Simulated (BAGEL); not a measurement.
# HF/6-31G(d) (density fitting with cc-pvqz-jkfit, spherical functions) run of C5H6 (SMILES C#C/C=C/C)

What is the vertical ionisation energy of C5H6 at HF/6-31G* (density fitting with cc-pvqz-jkfit, spherical functions)? 

The calculation is run with BAGEL 1.2.2.

1 further run of the same task is left out (it didn't finish).

**1. The structure to begin with**

The species is C5H6 (11 atoms), meant as a singlet with charge 0. As SMILES, `C#C/C=C/C`. Geometry: relaxed at PBE0-D4/def2-TZVP.

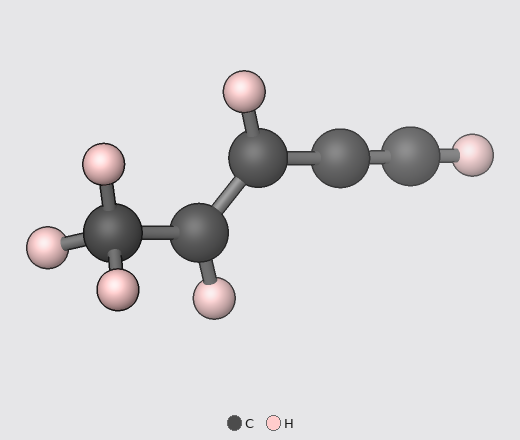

The structure, seen from a chosen angle (carbon dark grey, hydrogen pink).

**2. The energy at HF/6-31G(d) (density fitting with cc-pvqz-jkfit, spherical functions)**

File input.json:

```json
{ "bagel" : [

{
  "title" : "molecule",
  "basis" : "6-31gs.json",
  "df_basis" : "cc-pvqz-jkfit",
  "angstrom" : true,
  "geometry" : [
    { "atom" : "C", "xyz" : [      -1.430580,       1.967920,       1.820770 ] },
    { "atom" : "C", "xyz" : [      -0.880380,       1.050040,       1.269840 ] },
    { "atom" : "C", "xyz" : [      -0.237650,      -0.051550,       0.653260 ] },
    { "atom" : "C", "xyz" : [       0.244930,      -0.035310,      -0.591380 ] },
    { "atom" : "C", "xyz" : [       0.919890,      -1.185510,      -1.244790 ] },
    { "atom" : "H", "xyz" : [      -1.915870,       2.784250,       2.300450 ] },
    { "atom" : "H", "xyz" : [      -0.144620,      -0.954560,       1.253180 ] },
    { "atom" : "H", "xyz" : [       0.141670,       0.876790,      -1.173860 ] },
    { "atom" : "H", "xyz" : [       1.937350,      -0.919480,      -1.549220 ] },
    { "atom" : "H", "xyz" : [       0.391050,      -1.481870,      -2.156470 ] },
    { "atom" : "H", "xyz" : [       0.974220,      -2.050710,      -0.581790 ] }
  ]
},

{
  "title" : "hf"
},

{
  "title" : "print",
  "file" : "orbitals.molden",
  "orbitals" : true
}

]}
```

The basis set 6-31G* is read from a file made from the Basis Set Exchange's data (not shown).

Command:

```bash
$ BAGEL_NUM_THREADS=1 BAGEL input.json > input.out
```

Log:

```text
* using 1 threads per process

  ===============================================================
  ===============================================================

  *** Geometry ***

  { "atom" : "C", "xyz" : [     -2.703404,      3.718830,      3.440757 ] },
  { "atom" : "C", "xyz" : [     -1.663677,      1.984288,      2.399650 ] },
  { "atom" : "C", "xyz" : [     -0.449093,     -0.097415,      1.234482 ] },
  { "atom" : "C", "xyz" : [      0.462851,     -0.066726,     -1.117546 ] },
  { "atom" : "C", "xyz" : [      1.738340,     -2.240289,     -2.352312 ] },
  { "atom" : "H", "xyz" : [     -3.620470,      5.261470,      4.347220 ] },
  { "atom" : "H", "xyz" : [     -0.273292,     -1.803857,      2.368167 ] },
  { "atom" : "H", "xyz" : [      0.267718,      1.656893,     -2.218274 ] },
  { "atom" : "H", "xyz" : [      3.661061,     -1.737565,     -2.927602 ] },
  { "atom" : "H", "xyz" : [      0.738977,     -2.800328,     -4.075138 ] },
  { "atom" : "H", "xyz" : [      1.841009,     -3.875280,     -1.099424 ] },

  Number of auxiliary basis functions:      836

  Since a DF basis is specified, we compute 2- and 3-index integrals:
    o Being stored without compression. Storage requirement is 0.045 GB

  Number of basis functions:       82
  Number of electrons      :       36

    * METHOD: MOLECULE                             0.79

  *** RHF ***

  === Nuclear Repulsion ===
   138.7444602591

      * DIIS with orbital gradients will be used.

  === RHF iteration (6-31gs.json) ===
      0       -192.62894355          0.01430852           0.11
      1       -192.73641471          0.00420993           0.11
      2       -192.74519060          0.00128619           0.11
      3       -192.74611562          0.00029398           0.11
      4       -192.74615988          0.00009426           0.11
      5       -192.74616478          0.00002904           0.11
      6       -192.74616518          0.00001191           0.11
      7       -192.74616529          0.00000314           0.11
      8       -192.74616530          0.00000152           0.11
      9       -192.74616530          0.00000081           0.11
     10       -192.74616530          0.00000041           0.11
     11       -192.74616530          0.00000024           0.11
     12       -192.74616530          0.00000008           0.11
     13       -192.74616530          0.00000003           0.11
     14       -192.74616530          0.00000002           0.11
     15       -192.74616530          0.00000000           0.11
    * SCF iteration converged.

    * Permanent dipole moment:
           (   -0.182826,     0.183790,     0.295492) a.u.

    * METHOD: HF                                   2.03

    * METHOD: PRINT                                0.02

  ===============================================================
```

Run time: 3 s. Hardware: 1 thread of Arm Neoverse V1, shared host; peak memory 0.17 GiB.

**3. The doublet cation at the same level**

File job.json:

```json
{ "bagel" : [

{
  "title" : "molecule",
  "basis" : "6-31gs.json",
  "df_basis" : "cc-pvqz-jkfit",
  "angstrom" : true,
  "geometry" : [
    { "atom" : "C", "xyz" : [      -1.430580,       1.967920,       1.820770 ] },
    { "atom" : "C", "xyz" : [      -0.880380,       1.050040,       1.269840 ] },
    { "atom" : "C", "xyz" : [      -0.237650,      -0.051550,       0.653260 ] },
    { "atom" : "C", "xyz" : [       0.244930,      -0.035310,      -0.591380 ] },
    { "atom" : "C", "xyz" : [       0.919890,      -1.185510,      -1.244790 ] },
    { "atom" : "H", "xyz" : [      -1.915870,       2.784250,       2.300450 ] },
    { "atom" : "H", "xyz" : [      -0.144620,      -0.954560,       1.253180 ] },
    { "atom" : "H", "xyz" : [       0.141670,       0.876790,      -1.173860 ] },
    { "atom" : "H", "xyz" : [       1.937350,      -0.919480,      -1.549220 ] },
    { "atom" : "H", "xyz" : [       0.391050,      -1.481870,      -2.156470 ] },
    { "atom" : "H", "xyz" : [       0.974220,      -2.050710,      -0.581790 ] }
  ]
},

{
  "title" : "uhf",
  "charge" : 1,
  "nopen" : 1
},

{
  "title" : "print",
  "file" : "orbitals.molden",
  "orbitals" : true
}

]}
```

The basis set 6-31G* is read from a file made from the Basis Set Exchange's data (not shown).

Command:

```bash
$ BAGEL_NUM_THREADS=1 BAGEL job.json > job.out
```

Log:

```text
* using 1 threads per process

  ===============================================================
  ===============================================================

  *** Geometry ***

  { "atom" : "C", "xyz" : [     -2.703404,      3.718830,      3.440757 ] },
  { "atom" : "C", "xyz" : [     -1.663677,      1.984288,      2.399650 ] },
  { "atom" : "C", "xyz" : [     -0.449093,     -0.097415,      1.234482 ] },
  { "atom" : "C", "xyz" : [      0.462851,     -0.066726,     -1.117546 ] },
  { "atom" : "C", "xyz" : [      1.738340,     -2.240289,     -2.352312 ] },
  { "atom" : "H", "xyz" : [     -3.620470,      5.261470,      4.347220 ] },
  { "atom" : "H", "xyz" : [     -0.273292,     -1.803857,      2.368167 ] },
  { "atom" : "H", "xyz" : [      0.267718,      1.656893,     -2.218274 ] },
  { "atom" : "H", "xyz" : [      3.661061,     -1.737565,     -2.927602 ] },
  { "atom" : "H", "xyz" : [      0.738977,     -2.800328,     -4.075138 ] },
  { "atom" : "H", "xyz" : [      1.841009,     -3.875280,     -1.099424 ] },

  Number of auxiliary basis functions:      836

  Since a DF basis is specified, we compute 2- and 3-index integrals:
    o Being stored without compression. Storage requirement is 0.045 GB

  Number of basis functions:       82
  Number of electrons      :       36

    * METHOD: MOLECULE                             0.82

  *** Open-shell HF ***

  === Nuclear Repulsion ===
   138.7444602591

      * DIIS with orbital gradients will be used.

  === UHF iteration (6-31gs.json) ===
      0       -192.35548385          0.02536249           0.23
      1       -192.45059342          0.00794120           0.23
      2       -192.46090058          0.00353953           0.23
      3       -192.46332742          0.00136617           0.23
      4       -192.46446238          0.00046411           0.23
      5       -192.46478317          0.00024228           0.23
      6       -192.46519869          0.00018857           0.24
      7       -192.46538788          0.00014147           0.23
      8       -192.46560602          0.00009070           0.23
      9       -192.46577648          0.00003547           0.23
[... 17 lines of this table left out ...]
     27       -192.46593941          0.00000002           0.23
     28       -192.46593941          0.00000002           0.24
     29       -192.46593941          0.00000001           0.23
     30       -192.46593941          0.00000001           0.23
    * SCF iteration converged.

    * S^2 (UHF) is 0.8860

    * Permanent dipole moment:
           (    0.177823,    -0.387540,    -0.093823) a.u.

    * METHOD: UHF                                  7.43

    * METHOD: PRINT                                0.02

  ===============================================================
```

Wall time 8.4 s (1 thread of Arm Neoverse V1, shared host); peak memory 0.17 GiB.

**4. Summary of results**

At HF/6-31G* (density fitting with cc-pvqz-jkfit, spherical functions):

```
                                          quantity          value
                        singlet C5H6: total energy  -192.74617 Eh
                       singlet C5H6: dipole moment         1.00 D
                         singlet C5H6: HOMO energy       -8.81 eV
                         singlet C5H6: LUMO energy        3.65 eV
                       singlet C5H6: HOMO–LUMO gap       12.46 eV
                      doublet cation: total energy  -192.46594 Eh
                              doublet cation: ⟨S²⟩          0.886
vertical ionisation energy (to the doublet cation)       7.625 eV
```

What this shows: The vertical ionisation energy comes to 7.63 eV (736 kJ/mol). The negative HOMO energy of the first species, 8.81 eV, lies 1.19 eV above that difference. ⟨S²⟩ (doublet cation) is 0.89 where a pure doublet has 0.75: the reference is spin-contaminated.
